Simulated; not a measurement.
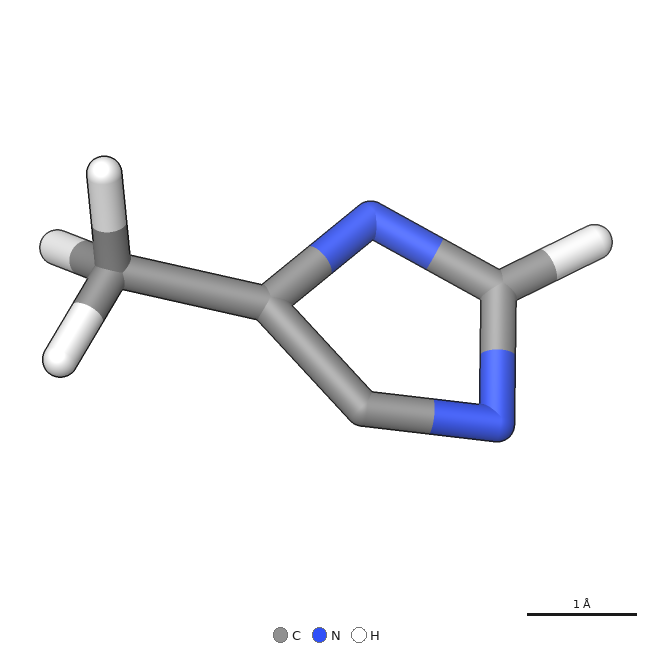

Starting geometry of the run.

Input file:

```yaml
crystal:
  periodic: [false, false, false]
  atoms:
    - {symbol: C, position_ang: [-0.988102, -0.962342, 1.006535]}
    - {symbol: C, position_ang: [-0.054812, -0.251422, 0.119944]}
    - {symbol: C, position_ang: [1.041899, -0.447195, -0.610359]}
    - {symbol: N, position_ang: [1.770776, 0.287081, -1.356996]}
    - {symbol: C, position_ang: [0.959036, 1.348134, -1.092682]}
    - {symbol: N, position_ang: [-0.077159, 1.079637, -0.265700]}
    - {symbol: H, position_ang: [-0.693868, -2.006018, 1.110017]}
    - {symbol: H, position_ang: [-2.002598, -0.924856, 0.604413]}
    - {symbol: H, position_ang: [-0.999739, -0.503950, 1.997512]}
    - {symbol: H, position_ang: [1.127668, 2.329730, -1.509683]}
basis:
  gaussian: {orbitals: def2-SVP}
hamiltonian: {xc: {name: BLYP}, dispersion: d3bjatm}
md: {timestep: 1 fs, n_steps: 30, ensemble: nvt_nose_hoover, temperature: 700, initial_velocities: maxwell_boltzmann, seed: 877}
```

Command:

```sh
dft run in.yaml --threads 4 --pin off --events-out ev --progress --plain --max-ram 10444MiB
```

Output (its end):

```
mean field -7180.63526724 eV, -263.8834788616 hartree, gradient 2.5e-5 eV, S^2 0.000000; 2 other end points of the search recorded, 0 dependent functions left out
the calculation of the forces begins
reference -7180.63556478 eV, -263.8834897961 hartree; 21, 21 occupied and 83, 83 virtual orbitals, 1208 factors
md step    30: t =    30.00 fs  T =   431.2 K  F+E_penalty+E_count = -7181.06935102 eV  E_kin = 0.445931 eV  conserved = -7180.63981412 eV  (68 SCF iters, 3 dispersion substeps)
Total energy: -7181.06964856 eV, -263.8994420808 hartree
Atom 0 at    -1.021127    -0.955693     1.019710 Å, force     1.368212    -0.190397     0.359795 eV/Å
Atom 1 at    -0.083421    -0.225632     0.096270 Å, force    -0.352859    -1.282731     0.044915 eV/Å
Atom 2 at     1.122457    -0.493113    -0.566974 Å, force    -0.323956    -0.083538    -0.147411 eV/Å
Atom 3 at     1.702617     0.306697    -1.401605 Å, force     1.772247    -1.500540    -0.473524 eV/Å
Atom 4 at     0.964273     1.375060    -1.101726 Å, force     0.289424    -0.532934    -0.227907 eV/Å
Atom 5 at    -0.040326     1.058867    -0.258669 Å, force    -1.793498     1.881125     1.730014 eV/Å
Atom 6 at    -0.508439    -1.916784     1.280874 Å, force    -0.051616     0.516945     0.572704 eV/Å
Atom 7 at    -1.877038    -1.340246     0.504596 Å, force    -1.307643    -0.028466    -0.837191 eV/Å
Atom 8 at    -1.371922    -0.346870     1.899914 Å, force     0.453985    -0.389847    -0.416184 eV/Å
Atom 9 at     1.336265     2.354608    -1.245036 Å, force    -0.054295     1.610384    -0.605212 eV/Å
Dipole moment:    -0.238799    -0.245785     0.242308 e Å
```

Self-consistency was reached.

The run behind this (10 atoms in its input) took 24 s of wall time on 4 threads of AMD EPYC 7B13. The host was shared with other jobs. The program was a development build.
